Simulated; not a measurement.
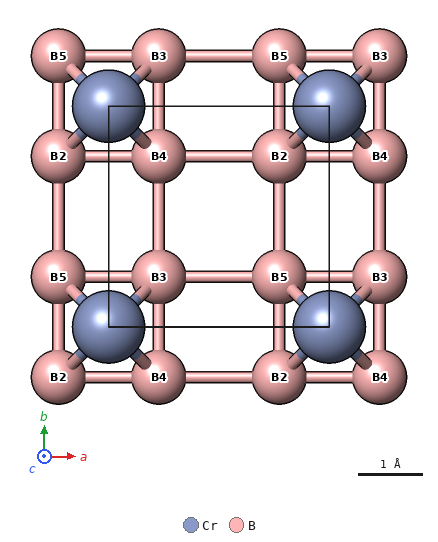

Fig. 1: The starting structure (ball-and-stick view of the cell of the calculation, along the c axis; bonded neighbours outside the cell are drawn too; atoms are numbered from 1 in the order of the input). Near neighbours in the crystal (not all of them lie inside the picture): Cr has 4 B at 1.66 Å; B has 4 B at 1.58 to 1.90 Å and 1 Cr at 1.66 Å.

Geometry relaxation of CrB$_{4}$ (part 1 of 2)

The run: geometry relaxation of CrB$_{4}$ (P4mm, 5 atoms in the cell). Method and program: DFT PBE, scalar-relativistic, plane waves, PAW, spin-polarised.

The structure was made by a generator, so it may or may not be a known phase. Figures and captions count atoms from 1; the log counts them from 0 in places.

Input:
```yaml
crystal:
  lattice:
    - [3.48310674, 0.0, 0.0]
    - [0.0, 3.48310674, 0.0]
    - [0.0, 0.0, 3.89944799]
  atoms:
    - { symbol: Cr, position: [0.0, 0.0, 0.33107655], spin: 3.0 }
    - { symbol: B, position: [0.77288696, 0.77288696, 0.0175489] }
    - { symbol: B, position: [0.22711304, 0.22711304, 0.0175489] }
    - { symbol: B, position: [0.22711304, 0.77288696, 0.0175489] }
    - { symbol: B, position: [0.77288696, 0.22711304, 0.0175489] }
basis:
  ecutwfc: 420
kpoints:
  mp_grid: { grid: [6, 6, 4] }
hamiltonian:
  xc: pbe
scf:
  occupations: { method: gaussian, width: 0.1 }
  lower_state_search: "off"
output:
  forces: true
  stress: true
  eigenvalues: true
  populations: true
magnetization:
  spin_polarized: true
relax:
  adjacent_minimum: "off"
  f_tol: 0.04
  max_steps: 70
  cell: { stress_tol: 0.4 }
```

Machine: 1 thread of AMD EPYC (Zen 5), 64 GiB of memory available, shared host.

Launch command:
```bash
dft run input.yaml --threads 1 --pin off --max-ram 2560MiB --backend cpu --events-out ev --progress --plain --runs-dir out
```

Log:
```
Engine: dft, x86_64-unknown-linux-gnu
Pseudopotentials: kind: paw
Pseudopotential: Cr, paw, valence charge 14, recommended cutoff 420 eV (normal), Cr.paw
Pseudopotential: B, paw, valence charge 3, recommended cutoff 420 eV (normal), B.paw
Functional definition: PBE
  parameter kappa = 0.804
  parameter beta = 0.06672455060314922
  exchange = pbe_x(kappa = kappa, mu = beta*pi^2/3)
  correlation = pbe_c(beta = beta)
Crystal: 5 atoms, lattice volume = 47.308 Å³
Basis set: ecut = 420 eV, 945 PW (Γ), exchange–correlation on 48×48×54 points (8 copies of the dense FFT grid, shifted against one another)
Bands: 20, of which v1, the nominal top of the filled ones, is band 13 counted from 1 (12 counted from 0)
Symmetry: 8 space group operations
Space group: P4mm (ITA 99), of the structure as read, at distance tolerance 3.6e-5 Å
Magnetic group: BNS 99.163 (UNI 823), of the structure as read, at distance tolerance 3.6e-5 Å
k-points: 30 of 144 (time reversal used)
Non-local potential: Cr, projectors of the file, l = 0: 3, l = 1: 2, l = 2: 3, l = 3: 1
Non-local potential: B, projectors of the file, l = 0: 2, l = 1: 2, l = 2: 1
PAW form: soft (Blöchl's): semilocal exchange-correlation on the pseudo side does not see the compensation charge
PAW one-centre angular grid: Cr, 590 points (default); XC on 64 Gauss nodes
PAW one-centre angular grid: B, 110 points (default); XC on 64 Gauss nodes
Initial density: superposition of atomic densities (chi_scale 0.1, normalization cell)
Starting moments: Σ|m| = 3 μB on 1 of 5 sites
Initial wavefunctions: pseudopotential atomic-orbital guess
Functional: x = pbe(κ = 0.804, μ = 0.2195149727645171), c = pbe(β = 0.06672455060314922)
SCF iter   1: F=—  HF=-3997.178395 eV  |F-HF|=—  |Δ(HF+E_count)|=         —  Δρ=1.87e-1 (↑1.87e-1 ↓8.47e-2)  dr2=3.93e1  dr2_m=3.14e0  M=0.708 μB ∫|m|=0.994 μB  β_m=0.30  ethr=3.10e-3  ⟨swp⟩=6.5  Hψ=6220  notcnv=0
preconditioner: auto → Kerker (q_TF=auto, 2.469 Å⁻¹)  [metal: Δε(μ)=0.032 eV  Ē_g=10.178 eV  σ=0.100 eV  W_gap=0.18  n_scr=14 (ndim 8)  ℏωp=22.9 eV  f_vac=0.000  D(μ)=3.16/eV (n_scr^D=28)]
spin=Collinear: Kerker preconditioning applied to the charge; magnetization (m = ρ↑ − ρ↓) channel mixes plain (no charge-response kernel on spin).
SCF iter   2: F=—  HF=-3992.093463 eV  |F-HF|=—  |Δ(HF+E_count)|=    5.08e0  Δρ=1.08e-1 (↑5.62e-2 ↓1.08e-1)  dr2=9.96e0  dr2_m=1.80e0  M=0.828 μB ∫|m|=1.428 μB  β_m=0.30  ethr=3.10e-3  ⟨swp⟩=3.0  Hψ=3135  notcnv=0  defer=100
Mixer restart at iter 2: flushing history
spin-set hold released at iteration 2 (the charge has settled, or the pull on large starting moments outlasts its swing): the magnetisation degrees of freedom join the quasi-Newton model from the next iteration; the mixer history was flushed
SCF iter   3: F=—  HF=-3990.892249 eV  |F-HF|=—  |Δ(HF+E_count)|=    1.20e0  Δρ=6.88e-2 (↑6.88e-2 ↓6.76e-2)  dr2=5.43e0  dr2_m=1.40e0  M=0.665 μB ∫|m|=1.187 μB  β_m=0.58  ethr=3.10e-3  ⟨swp⟩=3.3  Hψ=2653  notcnv=0  defer=104
SCF iter   4: F=—  HF=-3990.423910 eV  |F-HF|=—  |Δ(HF+E_count)|=   4.68e-1  Δρ=8.22e-2 (↑3.42e-2 ↓8.22e-2)  dr2=7.54e0  dr2_m=2.89e-1  M=0.453 μB ∫|m|=0.848 μB  β_m=0.54  ethr=3.10e-3  ⟨swp⟩=3.4  Hψ=2720  notcnv=0  defer=104
SCF iter   5: F=—  HF=-3989.588362 eV  |F-HF|=—  |Δ(HF+E_count)|=   8.36e-1  Δρ=1.29e-2 (↑1.29e-2 ↓1.09e-2)  dr2=7.50e-2  dr2_m=4.04e-2  M=0.072 μB ∫|m|=0.332 μB  β_m=0.77  ethr=3.10e-3  ⟨swp⟩=3.0  Hψ=2824  notcnv=0  defer=109
SCF iter   6: F=—  HF=-3989.605842 eV  |F-HF|=—  |Δ(HF+E_count)|=   1.75e-2  Δρ=7.57e-3 (↑7.57e-3 ↓2.08e-3)  dr2=3.13e-2  dr2_m=7.91e-3  M=0.020 μB ∫|m|=0.143 μB  β_m=0.89  ethr=2.89e-4  ⟨swp⟩=2.4  Hψ=2237  notcnv=0  defer=108
SCF iter   7: F=—  HF=-3989.611008 eV  |F-HF|=—  |Δ(HF+E_count)|=   5.17e-3  Δρ=2.03e-3 (↑2.03e-3 ↓8.83e-4)  dr2=3.69e-3  dr2_m=2.59e-4  M=-0.001 μB ∫|m|=0.028 μB  β_m=0.94  ethr=1.20e-4  ⟨swp⟩=1.7  Hψ=1343  notcnv=0  defer=108
SCF iter   8: F=—  HF=-3989.611569 eV  |F-HF|=—  |Δ(HF+E_count)|=   5.61e-4  Δρ=9.53e-4 (↑6.10e-4 ↓9.53e-4)  dr2=1.48e-3  dr2_m=1.97e-5  M=0.000 μB ∫|m|=0.007 μB  β_m=0.97  ethr=1.42e-5  ⟨swp⟩=2.5  Hψ=1659  notcnv=0  defer=108
SCF iter   9: F=—  HF=-3989.611537 eV  |F-HF|=—  |Δ(HF+E_count)|=   3.27e-5  Δρ=2.23e-4 (↑2.23e-4 ↓8.49e-5)  dr2=3.73e-5  dr2_m=4.06e-6  M=-0.001 μB ∫|m|=0.002 μB  β_m=0.85  ethr=5.68e-6  ⟨swp⟩=1.5  Hψ=1192  notcnv=0  defer=108
SCF iter  10: F=—  HF=-3989.611526 eV  |F-HF|=—  |Δ(HF+E_count)|=   1.06e-5  Δρ=7.16e-5 (↑7.16e-5 ↓6.83e-5)  dr2=2.97e-6  dr2_m=1.69e-6  M=-0.001 μB ∫|m|=0.001 μB  β_m=0.92  ethr=1.43e-7  ⟨swp⟩=2.4  Hψ=1620  notcnv=0  defer=108
SCF iter  11: F=—  HF=-3989.611529 eV  |F-HF|=—  |Δ(HF+E_count)|=   3.15e-6  Δρ=1.62e-5 (↑1.22e-5 ↓1.62e-5)  dr2=5.53e-7  dr2_m=4.79e-9  M=-0.000 μB ∫|m|=0.000 μB  β_m=0.92  ethr=1.14e-8  ⟨swp⟩=2.4  Hψ=1641  notcnv=0  defer=108
iter 12 did not close the SCF: its close was put off for a magnetic moment that had not settled (scf_convergence_deferred on its scf_iter line)
SCF iter  12: F=-3989.611530 eV  HF=-3989.611530 eV  |F-HF|=1.48e-8  |Δ(HF+E_count)|=   3.75e-7  Δρ=5.10e-6 (↑5.10e-6 ↓5.08e-6)  dr2=3.21e-8  dr2_m=6.15e-9  M=0.000 μB ∫|m|=0.000 μB  β_m=0.94  ethr=3.85e-10  ⟨swp⟩=8.6  Hψ=6146  notcnv=0
iter 13 did not close the SCF: its close was put off for a magnetic moment that had not settled (scf_convergence_deferred on its scf_iter line)
SCF iter  13: F=-3989.611530 eV  HF=-3989.611530 eV  |F-HF|=6.60e-10  |Δ(HF+E_count)|=   2.65e-8  Δρ=1.47e-6 (↑1.25e-6 ↓1.47e-6)  dr2=8.07e-10  dr2_m=5.12e-10  M=0.000 μB ∫|m|=0.000 μB  β_m=0.97  ethr=1.24e-10  ⟨swp⟩=2.0  Hψ=3594  notcnv=0
SCF iter  14: F=-3989.611530 eV  HF=-3989.611530 eV  |F-HF|=7.28e-12  |Δ(HF+E_count)|=   1.22e-9  Δρ=3.97e-7 (↑3.97e-7 ↓2.93e-7)  dr2=1.23e-10  dr2_m=2.60e-11  M=0.000 μB ∫|m|=0.000 μB  ethr=3.10e-12  ⟨swp⟩=1.1  Hψ=3355  notcnv=0
WARN: the starting moments were not kept: the SCF closed with an absolute magnetisation of 8.6e-6 μB, where they sum to 3 μB in size (1 site). That is at most 0.1 of that sum. Measured as dr2_m measures the in/out step, that magnetisation stands 1.6e-11 eV from none, at or under the dr2_threshold of 1.0e-7 eV: it is no larger than a step whose dr2_m would equal this threshold. The system may hold no moment; this SCF shows only that its start led to no more than that. To try another start: raise the starting moments (crystal.atoms[].spin, magnetization.per_species, magnetization.initial_magnetization, or on a non-collinear deck that types none of these the spinor_matrix: blocks that start its atoms; where the total moment is fixed, keep their sum and leave initial_magnetization as it is; typed ones take the place of any that the run laid by itself, positive ones on a crystal's lanthanoids without a Hubbard term where scf.initial_density.shell_occupations: [] is typed) or, if the notice of its spin-set hold's release reads "site moments contracting" or "site moments show no strong build", lengthen the hold (scf.mixing.spin_hold: { on: { confirm: 4 } }). Each may lead to a state that holds a moment. A second SCF, from the converged charge density, with the starting moments and any scf.initial_density.shell_occupations laid on it anew, would have followed, and was not run: the deck does not ask for one (magnetization.retry_lost_moments is false, the default). To let it run, set magnetization.retry_lost_moments: true and run the deck again, where that key's refused combinations let it; where memory then withholds it, that run's warning says so.
SCF 1 converged in 14 iterations: F = -3989.611530 eV  dr2 = 1.23e-10
  greatest PAW one-centre occupation: 1.000 electrons in one spin orbital (limit 2), on the Cr atom at site 0 (counted from 0), in its partial waves of l = 0
relax step   1: F+E_penalty+E_count = -3989.61152959 eV  Δ(F+E_penalty+E_count) = +0.000e0 eV  max|allowed force component| = 2.030e1 eV/Å  Δτ_max = 0.0000 Å  P = +70.793 GPa  Ω = 47.308 Å³  (14 SCF iters, dr2 threshold 1.00e-7 eV, accepted)
Crystal: 5 atoms, lattice volume = 46.909 Å³
Basis set: ecut = 420 eV, 929 PW (Γ), exchange–correlation on 48×48×54 points (8 copies of the dense FFT grid, shifted against one another)
Initial density: handed on by an earlier stage of this run
Starting moments: Σ|m| = 3 μB on 1 of 5 sites; this step starts from the density that it was given
Initial wavefunctions: those handed on with the density
SCF iter   1: F=—  HF=-3992.466693 eV  |F-HF|=—  |Δ(HF+E_count)|=         —  Δρ=4.40e-2 (↑4.40e-2 ↓3.95e-2)  dr2=1.38e0  dr2_m=4.84e-1  M=-0.022 μB ∫|m|=0.068 μB  β_m=0.30  ethr=3.10e-3  ⟨swp⟩=5.9  Hψ=5672  notcnv=0
preconditioner: auto → Kerker (q_TF=auto, 2.473 Å⁻¹)  [metal: Δε(μ)=0.020 eV  Ē_g=8.458 eV  σ=0.100 eV  W_gap=0.11  n_scr=14 (ndim 8)  ℏωp=23.0 eV  f_vac=0.000  D(μ)=2.93/eV (n_scr^D=26)]
spin=Collinear: Kerker preconditioning applied to the charge; magnetization (m = ρ↑ − ρ↓) channel mixes plain (no charge-response kernel on spin).
SCF iter   2: F=—  HF=-3992.494030 eV  |F-HF|=—  |Δ(HF+E_count)|=   2.73e-2  Δρ=2.89e-2 (↑2.58e-2 ↓2.89e-2)  dr2=4.00e-1  dr2_m=2.43e-1  M=-0.014 μB ∫|m|=0.052 μB  β_m=0.31  ethr=3.10e-3  ⟨swp⟩=2.2  Hψ=2054  notcnv=0  defer=114
SCF iter   3: F=—  HF=-3992.506871 eV  |F-HF|=—  |Δ(HF+E_count)|=   1.28e-2  Δρ=2.03e-2 (↑2.03e-2 ↓1.89e-2)  dr2=1.91e-1  dr2_m=1.27e-1  M=-0.019 μB ∫|m|=0.045 μB  β_m=0.27  ethr=1.54e-3  ⟨swp⟩=2.0  Hψ=1636  notcnv=0  defer=114
SCF iter   4: F=—  HF=-3992.531027 eV  |F-HF|=—  |Δ(HF+E_count)|=   2.42e-2  Δρ=6.48e-3 (↑6.24e-3 ↓6.48e-3)  dr2=1.35e-2  dr2_m=1.48e-2  M=-0.018 μB ∫|m|=0.030 μB  β_m=0.49  ethr=7.35e-4  ⟨swp⟩=2.3  Hψ=1766  notcnv=0  defer=116
SCF iter   5: F=—  HF=-3992.533718 eV  |F-HF|=—  |Δ(HF+E_count)|=   2.69e-3  Δρ=5.21e-4 (↑5.21e-4 ↓5.09e-4)  dr2=4.42e-4  dr2_m=3.96e-5  M=-0.019 μB ∫|m|=0.022 μB  β_m=0.74  ethr=5.19e-5  ⟨swp⟩=2.3  Hψ=2071  notcnv=0  defer=114
SCF iter   6: F=—  HF=-3992.533733 eV  |F-HF|=—  |Δ(HF+E_count)|=   1.47e-5  Δρ=1.84e-4 (↑1.84e-4 ↓1.42e-4)  dr2=7.67e-5  dr2_m=1.30e-6  M=-0.018 μB ∫|m|=0.020 μB  β_m=0.87  ethr=1.70e-6  ⟨swp⟩=2.5  Hψ=1737  notcnv=0  defer=114
SCF iter   7: F=—  HF=-3992.533736 eV  |F-HF|=—  |Δ(HF+E_count)|=   2.65e-6  Δρ=1.11e-4 (↑4.22e-5 ↓1.11e-4)  dr2=1.31e-5  dr2_m=8.50e-7  M=-0.017 μB ∫|m|=0.019 μB  β_m=0.94  ethr=2.95e-7  ⟨swp⟩=2.2  Hψ=1471  notcnv=0  defer=114
SCF iter   8: F=—  HF=-3992.533739 eV  |F-HF|=—  |Δ(HF+E_count)|=   2.88e-6  Δρ=9.98e-5 (↑2.38e-5 ↓9.98e-5)  dr2=8.04e-6  dr2_m=7.71e-7  M=-0.016 μB ∫|m|=0.018 μB  β_m=0.97  ethr=5.05e-8  ⟨swp⟩=1.3  Hψ=1103  notcnv=0  defer=114
SCF iter   9: F=—  HF=-3992.533739 eV  |F-HF|=—  |Δ(HF+E_count)|=   7.10e-7  Δρ=7.11e-5 (↑7.11e-5 ↓1.36e-5)  dr2=2.35e-6  dr2_m=6.64e-7  M=-0.014 μB ∫|m|=0.016 μB  β_m=0.98  ethr=3.09e-8  ⟨swp⟩=2.2  Hψ=1463  notcnv=0  defer=114
SCF iter  10: F=—  HF=-3992.533741 eV  |F-HF|=—  |Δ(HF+E_count)|=   1.16e-6  Δρ=3.93e-5 (↑3.93e-5 ↓3.34e-5)  dr2=2.36e-7  dr2_m=4.35e-7  M=-0.012 μB ∫|m|=0.013 μB  β_m=0.98  ethr=1.92e-9  ⟨swp⟩=7.4  Hψ=5751  notcnv=0
SCF iter  11: F=—  HF=-3992.533741 eV  |F-HF|=—  |Δ(HF+E_count)|=   8.22e-7  Δρ=4.36e-5 (↑1.02e-5 ↓4.36e-5)  dr2=9.78e-7  dr2_m=2.48e-7  M=-0.009 μB ∫|m|=0.010 μB  β_m=0.99  ethr=9.08e-10  ⟨swp⟩=5.1  Hψ=4900  notcnv=0
iter 12 did not close the SCF: its close was put off for a magnetic moment that had not settled (scf_convergence_deferred on its scf_iter line)
SCF iter  12: F=-3992.533743 eV  HF=-3992.533743 eV  |F-HF|=4.48e-8  |Δ(HF+E_count)|=   1.19e-6  Δρ=1.25e-5 (↑1.25e-5 ↓8.43e-6)  dr2=6.38e-8  dr2_m=3.70e-8  M=-0.004 μB ∫|m|=0.004 μB  β_m=1.00  ethr=9.08e-10  ⟨swp⟩=3.0  Hψ=4930  notcnv=0
iter 13 did not close the SCF: its close was put off for a magnetic moment that had not settled (scf_convergence_deferred on its scf_iter line)
SCF iter  13: F=-3992.533743 eV  HF=-3992.533743 eV  |F-HF|=4.61e-8  |Δ(HF+E_count)|=   2.63e-7  Δρ=7.88e-6 (↑7.88e-6 ↓3.29e-6)  dr2=6.44e-8  dr2_m=3.90e-9  M=-0.001 μB ∫|m|=0.001 μB  β_m=0.94  ethr=2.46e-10  ⟨swp⟩=2.8  Hψ=4393  notcnv=0
SCF iter  14: F=-3992.533743 eV  HF=-3992.533743 eV  |F-HF|=4.50e-10  |Δ(HF+E_count)|=   2.79e-8  Δρ=1.23e-6 (↑1.23e-6 ↓8.63e-7)  dr2=2.02e-9  dr2_m=1.20e-10  M=-0.000 μB ∫|m|=0.000 μB  ethr=2.46e-10  ⟨swp⟩=2.0  Hψ=3663  notcnv=0
the starting moments were not kept: the SCF closed with an absolute magnetisation of 2.1e-4 μB, where they sum to 3 μB in size (1 site). That is at most 0.1 of that sum. Measured as dr2_m measures the in/out step, that magnetisation stands 3.5e-8 eV from none, at or under the dr2_threshold of 5.0e-7 eV: it is no larger than a step whose dr2_m would equal this threshold.
SCF 2 converged in 14 iterations: F = -3992.533743 eV  dr2 = 2.02e-9
relax step   2: F+E_penalty+E_count = -3992.53374284 eV  Δ(F+E_penalty+E_count) = -2.922e0 eV  max|allowed force component| = 1.320e1 eV/Å  Δτ_max = 0.1059 Å  P = +43.532 GPa  Ω = 46.909 Å³  energy of the carried Pulay correction = +5.982e-4 eV  (14 SCF iters, dr2 threshold 5.00e-7 eV, accepted)
[... from here on the SCF iterations and repeated set-up lines of each step are left out, up to the last step ...]
SCF 3 converged in 21 iterations: F = -3995.281786 eV  dr2 = 6.99e-9
relax step   3: F+E_penalty+E_count = -3995.28178609 eV  Δ(F+E_penalty+E_count) = -2.748e0 eV  max|allowed force component| = 3.932e0 eV/Å  Δτ_max = 0.2000 Å  P = +1.998 GPa  Ω = 49.095 Å³  energy of the carried Pulay correction = -2.619e-3 eV  (21 SCF iters, dr2 threshold 5.00e-7 eV, accepted)
SCF 4 converged in 21 iterations: F = -3995.885781 eV  dr2 = 1.63e-11
relax step   4: F+E_penalty+E_count = -3995.88578120 eV  Δ(F+E_penalty+E_count) = -6.040e-1 eV  max|allowed force component| = 1.375e0 eV/Å  Δτ_max = 0.2000 Å  P = +3.216 GPa  Ω = 45.920 Å³  energy of the carried Pulay correction = +2.105e-3 eV  (21 SCF iters, accepted)
SCF 5 converged in 16 iterations: F = -3995.981697 eV  dr2 = 6.54e-12
relax step   5: F+E_penalty+E_count = -3995.98169687 eV  Δ(F+E_penalty+E_count) = -9.592e-2 eV  max|allowed force component| = 9.744e-2 eV/Å  Δτ_max = 0.0783 Å  P = -0.840 GPa  Ω = 46.713 Å³  energy of the carried Pulay correction = +8.952e-4 eV  (16 SCF iters, accepted)
SCF 6 converged in 13 iterations: F = -3995.986426 eV  dr2 = 6.98e-10
relax step   6: F+E_penalty+E_count = -3995.98642581 eV  Δ(F+E_penalty+E_count) = -4.729e-3 eV  max|allowed force component| = 3.466e-2 eV/Å  Δτ_max = 0.0048 Å  P = +0.014 GPa  Ω = 46.524 Å³  energy of the carried Pulay correction = +1.181e-3 eV  (13 SCF iters, accepted)
Basis set: ecut = 420 eV, 907 PW (Γ), exchange–correlation on 50×50×48 points (8 copies of the dense FFT grid, shifted against one another)
Initial wavefunctions: pseudopotential atomic-orbital guess (no wavefunctions were taken with the density)
iter 1 solved again at ethr=1.19e-7 eV; its pass at ethr=3.10e-3 eV (dr2=3.08e-5 eV) is discarded
```

Cost: the PBE cell relaxation behind this (5 atoms in its input) needed 25 s on one thread of AMD EPYC 9R45 (Zen 5). The machine was shared with other jobs. The program was a development build.
